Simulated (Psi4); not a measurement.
## Run report: BiH2Br, excited-state calculation

- system: BiH2Br, SMILES [H][Bi]([H])[Br]
- method: TDHF/def2-QZVP, RHF, core potentials def2 (Psi4 1.11)

The geometry comes from this level: GFN2-xTB.

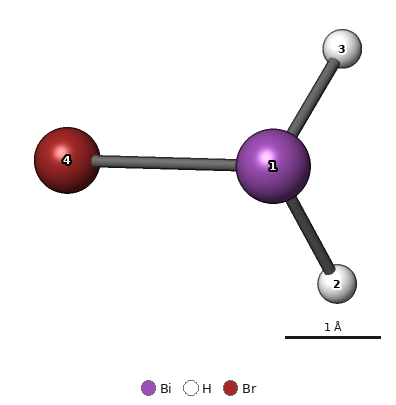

*The structure as given in the input (ball-and-stick view, seen at a tilt; atoms are numbered from 1 in the order of the input). Sticks mark near contacts.*

Bond lengths as drawn: Bi–Br 2.59 Å and Bi–H 1.78 Å.

**The input (job.py)**
```python
import psi4

psi4.set_memory(1600000000)
psi4.set_num_threads(1)
psi4.set_output_file('bibrh2.out', False)

mol = psi4.geometry("""
0 1
Bi     0.087090     0.164830     0.891480
H      1.521510     0.127480    -0.162900
H     -0.599870     1.402860    -0.186590
Br    -1.008730    -1.695160    -0.541980
units angstrom
symmetry c1
""")

psi4.set_options({
    'basis': 'def2-QZVP',
    'puream': True,
    'scf_type': 'df',
    'save_jk': True,
})

from psi4.driver.procrouting.response.scf_response import tdscf_excitations
e_tot, wfn = psi4.energy('hf', molecule=mol, return_wfn=True)
states = tdscf_excitations(wfn, states=4, tda=False)
for k, s in enumerate(states, 1):
    print(f"root {k}: {s['EXCITATION ENERGY'] * 27.211386:.4f} eV  f = {s['OSCILLATOR STRENGTH (LEN)']:.4f}  {s['SYMMETRY']}")
print(f'total energy {e_tot:.8f} hartree = {e_tot * 27.211386:.5f} eV')
```

Launched with:
```bash
python job.py
```

**Output**
```
Psi4 1.11 release

   => Loading Basis Set <=

    Name: DEF2-QZVP
    Role: ORBITAL
    Keyword: BASIS

    !!!  WARNING: ECP capability is in beta. Please check occupations closely.  !!!

         ---------------------------------------------------------
                                   SCF
                              RHF Reference
                        1 Threads,   1525 MiB Core
         ---------------------------------------------------------

  ==> Geometry <==

    Molecular point group: c1
    Full point group: C1

    Geometry (in Angstrom), charge = 0, multiplicity = 1:

       Center              X                  Y                   Z               Mass
    ------------   -----------------  -----------------  -----------------  -----------------
         BI           0.295697584266     0.502138734878     0.397618821172   208.980399100000
         H            1.730117584266     0.464788734878    -0.656761178828     1.007825032230
         H           -0.391262415734     1.740168734878    -0.680451178828     1.007825032230
         BR          -0.800122415734    -1.357851265122    -1.035841178828    78.918337600000

  Running in c1 symmetry.

  Rotational constants: A =      2.65243  B =      0.04336  C =      0.04334 [cm^-1]
  Rotational constants: A =  79517.82057  B =   1299.88961  C =   1299.28721 [MHz]
  Nuclear repulsion =  190.060527084688943

  Charge       = 0
  Multiplicity = 1
  Electrons    = 60
  Nalpha       = 30
  Nbeta        = 30

  ==> Algorithm <==

  SCF Algorithm Type is DF.
  DIIS enabled.
  MOM disabled.
  Fractional occupation disabled.
  Guess Type is SAD.
  Energy threshold   = 1.00e-06
  Density threshold  = 1.00e-06
  Integral threshold = 1.00e-12

  ==> Primary Basis <==

  Basis Set: DEF2-QZVP
    Blend: DEF2-QZVP
    Number of shells: 67
    Number of basis functions: 217
    Number of Cartesian functions: 265
    Spherical Harmonics?: true
    Max angular momentum: 4

  Core potential: DEF2-QZVP
    Number of shells: 4
    Number of ECP primitives: 18
    Number of ECP core electrons: 60
    Max angular momentum: 3

   => Loading Basis Set <=

    Name: (DEF2-QZVP AUX)
    Role: JKFIT
    Keyword: DF_BASIS_SCF

  ==> Integral Setup <==

  DFHelper Memory: AOs need 0.204 GiB; user supplied 1.118 GiB.
  SCF_SUBTYPE=INCORE selected. In-core MEM_DF algorithm will be used.
  Using in-core AOs.

  ==> MemDFJK: Density-Fitted J/K Matrices <==

    J tasked:                   Yes
    K tasked:                   Yes
    wK tasked:                   No
    Memory [MiB]:              1144
    Algorithm:                 Core
    Schwarz Cutoff:           1E-12
    Mask sparsity (%):       3.3341
    Fitting Condition:        1E-10

   => Auxiliary Basis Set <=

  Basis Set: (DEF2-QZVP AUX)
    Blend: DEF2-UNIVERSAL-JKFIT
    Number of shells: 125
    Number of basis functions: 553
    Number of Cartesian functions: 772
    Spherical Harmonics?: true
    Max angular momentum: 6

  Minimum eigenvalue in the overlap matrix is 4.7315701797E-04.
  Reciprocal condition number of the overlap matrix is 7.3518139332E-05.
    Using symmetric orthogonalization.

  ==> Pre-Iterations <==

  SCF Guess: Superposition of Atomic Densities via on-the-fly atomic UHF (no occupation information).

   -------------------------
    Irrep   Nso     Nmo
   -------------------------
     A        217     217
   -------------------------
    Total     217     217
   -------------------------

  ==> Iterations <==

                           Total Energy        Delta E     RMS |[F,P]|

   @DF-RHF iter SAD: -2783.47783011525371   -2.78348e+03   0.00000e+00
   @DF-RHF iter   1: -2786.81633186958834   -3.33850e+00   8.24505e-03 ADIIS/DIIS
   @DF-RHF iter   2: -2787.07737282730614   -2.61041e-01   5.41561e-03 ADIIS/DIIS
   @DF-RHF iter   3: -2787.20746905306214   -1.30096e-01   2.41751e-04 ADIIS/DIIS
   @DF-RHF iter   4: -2787.20832461895407   -8.55566e-04   8.75579e-05 DIIS
   @DF-RHF iter   5: -2787.20851961600192   -1.94997e-04   2.21367e-05 DIIS
   @DF-RHF iter   6: -2787.20855961001962   -3.99940e-05   1.08751e-05 DIIS
   @DF-RHF iter   7: -2787.20856658789353   -6.97787e-06   3.36074e-06 DIIS
   @DF-RHF iter   8: -2787.20856765022700   -1.06233e-06   1.02645e-06 DIIS
   @DF-RHF iter   9: -2787.20856776564369   -1.15417e-07   3.41106e-07 DIIS
  Energy and wave function converged.

  ==> Post-Iterations <==

    Orbital Energies [Eh]
    ---------------------

    Doubly Occupied:

       1A   -489.995327     2A    -65.135809     3A    -58.491015
       4A    -58.490046     5A    -58.490012     6A     -9.808247
       7A     -7.418498     8A     -7.413977     9A     -7.413830
      10A     -6.723876    11A     -4.304888    12A     -4.300850
      13A     -4.297426    14A     -3.161161    15A     -3.159062
      16A     -3.158882    17A     -3.153180    18A     -3.153177
      19A     -1.364392    20A     -1.359395    21A     -1.354826
      22A     -1.353983    23A     -1.348024    24A     -0.981116
      25A     -0.778625    26A     -0.469288    27A     -0.453252
      28A     -0.421326    29A     -0.394014    30A     -0.372014

    Virtual:

      31A      0.027572    32A      0.070156    33A      0.077919
      34A      0.141281    35A      0.148071    36A      0.166671
      37A      0.198304    38A      0.219994    39A      0.251640
      40A      0.251733    41A      0.284620    42A      0.285165
      43A      0.306753    44A      0.310152    45A      0.338542
      46A      0.371632    47A      0.378793    48A      0.473538
      49A      0.480900    50A      0.523147    51A      0.527395
      52A      0.529880    53A      0.610784    54A      0.631675
      55A      0.643998    56A      0.647616    57A      0.660022
      58A      0.717975    59A      0.728786    60A      0.764107
      61A      0.793308    62A      0.818803    63A      0.829468
      64A      0.830148    65A      0.838603    66A      0.839614
      67A      0.852163    68A      0.889639    69A      0.915160
      70A      0.963485    71A      0.964155    72A      1.033786
      73A      1.059389    74A      1.193075    75A      1.204619
      76A      1.236736    77A      1.238223    78A      1.265094
      79A      1.281579    80A      1.284240    81A      1.304145
      82A      1.344686    83A      1.399607    84A      1.408266
      85A      1.408763    86A      1.422044    87A      1.446335
      88A      1.451487    89A      1.474913    90A      1.479338
      91A      1.498034    92A      1.521783    93A      1.547815
      94A      1.638620    95A      1.758659    96A      1.780913
      97A      1.796701    98A      1.803343    99A      1.898664
     100A      1.901946   101A      1.909407   102A      1.935162
     103A      1.944774   104A      2.005630   105A      2.108168
     106A      2.131119   107A      2.162756   108A      2.225469
     109A      2.268364   110A      2.293491   111A      2.330686
     112A      2.424852   113A      2.456951   114A      2.500972
     115A      2.520686   116A      2.553839   117A      2.587424
     118A      2.601944   119A      2.634327   120A      2.689118
     121A      2.702857   122A      2.712362   123A      2.752931
     124A      2.838285   125A      2.881681   126A      2.908643
     127A      2.948168   128A      2.950548   129A      2.966533
     130A      3.032068   131A      3.038849   132A      3.039811
     133A      3.041948   134A      3.045280   135A      3.057423
     136A      3.059605   137A      3.081136   138A      3.082585
     139A      3.108292   140A      3.129964   141A      3.134390
     142A      3.174795   143A      3.221373   144A      3.321806
     145A      3.332534   146A      3.425633   147A      3.431323
     148A      3.466886   149A      3.482002   150A      3.536161
     151A      3.575049   152A      3.679274   153A      3.691441
     154A      3.704391   155A      4.099334   156A      4.119986
     157A      4.259267   158A      4.382772   159A      4.384481
     160A      4.863194   161A      5.509213   162A      5.516656
     163A      5.640019   164A      5.647156   165A      5.812100
     166A      5.967587   167A      5.969502   168A      6.081478
     169A      6.094766   170A      6.103009   171A      6.125576
     172A      6.145357   173A      6.160005   174A      6.251147
     175A      6.267197   176A      6.388316   177A      6.440370
     178A      6.478992   179A      6.502170   180A      6.629191
     181A      6.655285   182A      7.989146   183A      8.000337
     184A      8.033898   185A      8.044291   186A      8.219364
     187A      8.301926   188A      8.332433   189A      8.344639
     190A      8.462764   191A      8.549481   192A      8.580990
     193A      8.651376   194A      8.719933   195A      8.723322
     196A      8.862718   197A      9.228293   198A      9.270436
     199A      9.350670   200A      9.434187   201A      9.451457
     202A      9.493711   203A      9.628275   204A      9.752364
     205A      9.787411   206A     13.346655   207A     14.475453
     208A     14.477149   209A     14.798815   210A     29.992665
     211A     36.082744   212A     36.090560   213A     36.114810
     214A     78.719211   215A     96.524278   216A    325.056804
     217A   1827.853540

    Final Occupation by Irrep:
              A
    DOCC [    30 ]
    NA   [    30 ]
    NB   [    30 ]

  @DF-RHF Final Energy: -2787.20856776564369

   => Energetics <=

    Nuclear Repulsion Energy =            190.0605270846889425
    One-Electron Energy =               -4337.0988401368958876
    Two-Electron Energy =                1359.8297452865629111
    Total Energy =                      -2787.2085677656441476

Computation Completed

Properties will be evaluated at   0.000000,   0.000000,   0.000000 [a0]

Properties computed using the SCF density matrix

 Multipole Moments:

 ------------------------------------------------------------------------------------
     Multipole            Electronic (a.u.)      Nuclear  (a.u.)        Total (a.u.)
 ------------------------------------------------------------------------------------

 L = 1.  Multiply by 2.5417464519 to convert [e a0] to [Debye]
 Dipole X            :         38.0587515          -37.5382472            0.5205043
 Dipole Y            :         64.7096358          -63.8172718            0.8923640
 Dipole Z            :         54.7850478          -53.7559444            1.0291034
 Magnitude           :                                                    1.4581810

 ------------------------------------------------------------------------------------

	total time  =          5 seconds =       0.08 minutes

******************************************************************************************
**********                               WARNING                                **********
**********       The names of excited state variables changed between 1.5       **********
**********     and 1.6. For a quick solution, remove the symmetry specifier     **********
**********   from the variable name. For full details, see 'Notes on Psivars'   **********
**********                        in the documentation.                         **********
******************************************************************************************

         ---------------------------------------------------------
                         TDSCF excitation energies
         ---------------------------------------------------------

  ==> Options <==

     Residual threshold  : 1.0000e-04
     Initial guess       : denominators
     Reference           : RHF
     Solver type         : RPA (Hamiltonian)

  ==> Requested Excitations <==

      4 singlet states with A symmetry

  ==> Seeking the lowest 4 singlet states with A symmetry

                        Generalized Hamiltonian Solver

  ==> Options <==

    Max number of iterations        = 60
    Eigenvector tolerance           = 1.0000e-04
    Max number of expansion vectors = 800

  => Iterations <=
                              Max[D[value]]     Max[|R|]   # vectors
  HamiltonianSolver iter   1:   2.71167e-01  2.51116e-01     16
  HamiltonianSolver iter   2:   2.29777e-02  9.15552e-02     24
  HamiltonianSolver iter   3:   2.06039e-03  4.27144e-02     32
  HamiltonianSolver iter   4:   3.08136e-04  1.16733e-02     40
  HamiltonianSolver iter   5:   2.07638e-05  3.30779e-03     48
  HamiltonianSolver iter   6:   1.76157e-06  9.16889e-04     56
  HamiltonianSolver iter   7:   1.00267e-07  2.21407e-04     64
  HamiltonianSolver iter   8:   8.24845e-09  5.96239e-05     70      Converged

******************************************************************************************
**********                               WARNING                                **********
**********  Length-gauge rotatory strengths are **NOT** gauge-origin invariant  **********
******************************************************************************************

                                    Excitation Energy         Total Energy        Oscillator Strength             Rotatory Strength
     #   Sym: GS->ES (Trans)        au              eV              au          au (length)    au (velocity)    au (length)    au (velocity)
    ---- -------------------- --------------- --------------- --------------- --------------- --------------- --------------- ---------------
     1        A->A (1 A)       0.18582         5.05631        -2787.02275      0.0456          0.0409         -0.0001         -0.0001
     2        A->A (1 A)       0.20764         5.65028        -2787.00092      0.0058          0.0057          0.0002          0.0002
     3        A->A (1 A)       0.24169         6.57660        -2786.96688      0.1290          0.1230          0.0012          0.0012
     4        A->A (1 A)       0.25300         6.88437        -2786.95557      0.1029          0.0981         -0.0007         -0.0007

Contributing excitations and de-excitations
Only contributions with abs(coeff) > 1.00e-01 will be printed:

Excited State    1 (1 A):   0.18582 au   245.21 nm f = 0.0456
  Sums of squares: Xssq =  1.003272e+00; Yssq =  3.271928e-03; Xssq - Yssq =  1.000000e+00
     27a  ->  31a    -0.104788 ( 1.098%)
     30a  ->  31a    -0.954685 (91.142%)
     30a  ->  36a    -0.214430 ( 4.598%)

Excited State    2 (1 A):   0.20764 au   219.43 nm f = 0.0058
  Sums of squares: Xssq =  1.002668e+00; Yssq =  2.667597e-03; Xssq - Yssq =  1.000000e+00
     29a  ->  31a    -0.947820 (89.836%)
     29a  ->  36a    -0.250215 ( 6.261%)

Excited State    3 (1 A):   0.24169 au   188.52 nm f = 0.1290
  Sums of squares: Xssq =  1.002256e+00; Yssq =  2.256344e-03; Xssq - Yssq =  1.000000e+00
     27a  ->  31a     0.392061 (15.371%)
     28a  ->  31a     0.861548 (74.226%)
     28a  ->  36a     0.206304 ( 4.256%)

Excited State    4 (1 A):   0.25300 au   180.10 nm f = 0.1029
  Sums of squares: Xssq =  1.003169e+00; Yssq =  3.168556e-03; Xssq - Yssq =  1.000000e+00
     26a  ->  31a     0.133244 ( 1.775%)
     26a  ->  33a    -0.109763 ( 1.205%)
     27a  ->  32a    -0.124652 ( 1.554%)
     28a  ->  32a    -0.215974 ( 4.664%)
     30a  ->  32a    -0.904537 (81.819%)
     30a  ->  35a    -0.200573 ( 4.023%)

******************************************************************************************
**********                               WARNING                                **********
**********       The names of excited state variables changed between 1.5       **********
**********     and 1.6. For a quick solution, remove the symmetry specifier     **********
**********   from the variable name. For full details, see 'Notes on Psivars'   **********
**********                        in the documentation.                         **********
******************************************************************************************
```

**Standard output**
```
root 1: 5.0563 eV  f = 0.0456  A
root 2: 5.6503 eV  f = 0.0058  A
root 3: 6.5766 eV  f = 0.1290  A
root 4: 6.8844 eV  f = 0.1029  A
total energy -2787.20856777 hartree = -75843.80820 eV
```

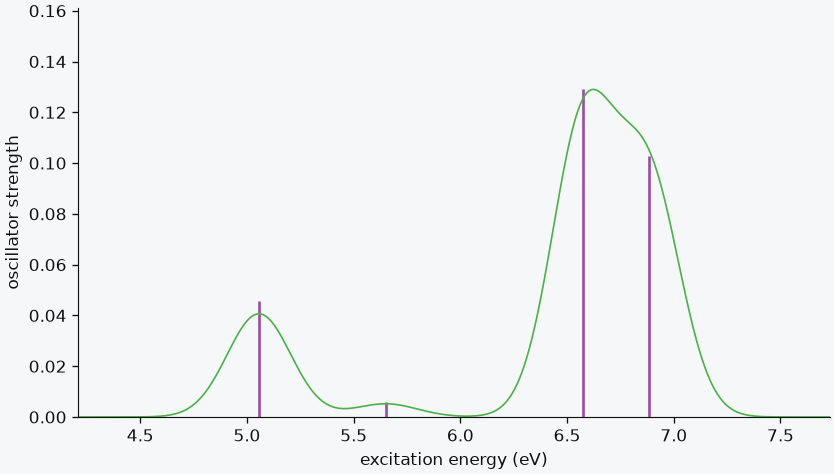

*Computed excitations as sticks (degenerate states added up, dark ones marked on the axis), with a Gaussian envelope of 0.35 eV full width at half maximum, scaled to the tallest.*

Of the 4 states the lowest lies at 5.06 eV (f = 0.046); the strongest line is at 6.58 eV, or 189 nm (f = 0.129).

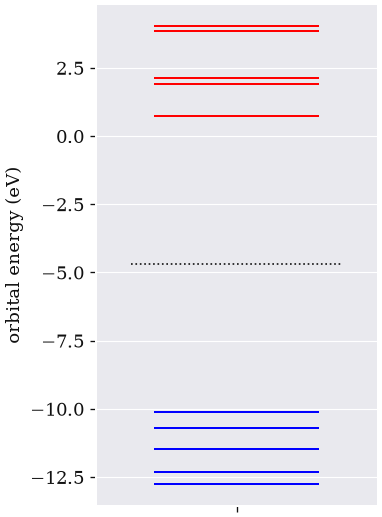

*Orbital energies near the frontier; the dotted line parts filled from empty levels, and levels within 0.02 eV of each other stand side by side.*

Highest filled −10.12 eV, lowest empty 0.75 eV, 10.87 eV apart.

**Summary**

```csv
quantity,value
outcome,converged
total energy,−2787.208568 hartree
basis functions,217
HOMO,−10.12 eV
LUMO,0.75 eV
dipole moment,3.71 D
lowest excitation,5.06 eV
hardware,"1 thread of Intel Xeon (Granite Rapids), 128 GiB of memory available, shared host"
wall time,18 s
peak memory,0.49 GiB
```
